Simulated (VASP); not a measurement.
# Density of states by layer: Zr(0001)

A slab of 6 layers with Zr(0001) faces, not relaxed. Computed with PBE in VASP (a plane-wave cutoff of 300 eV and 18 × 18 × 1 k-points). The map gives each layer's density of states an atom. Energies come in steps of 0.2 eV.

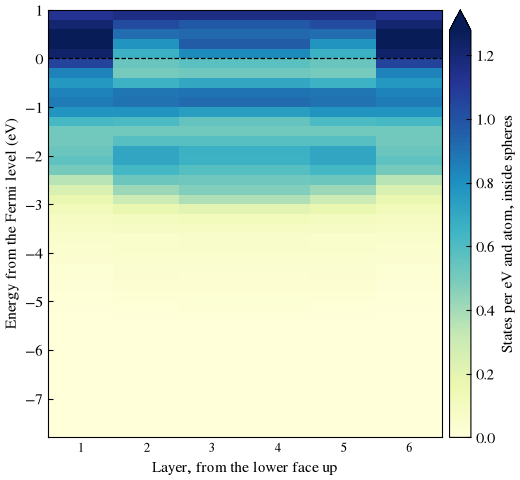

On average between 0 and 1 eV the outermost layers have 1.2 states per eV and atom, the middle layer 0.97. Between −4 and −2 eV the outermost layers have 0.22 states per eV and atom on average, the middle layer 0.32.

Cost of the run (VASP, SCF and DOS, PBE, Zr, 6 atoms, k-mesh 18×18×1, cutoff 300 eV): 2.9 min of wall time on 2 MPI ranks of AMD EPYC 7R43 (Zen 3), shared host.
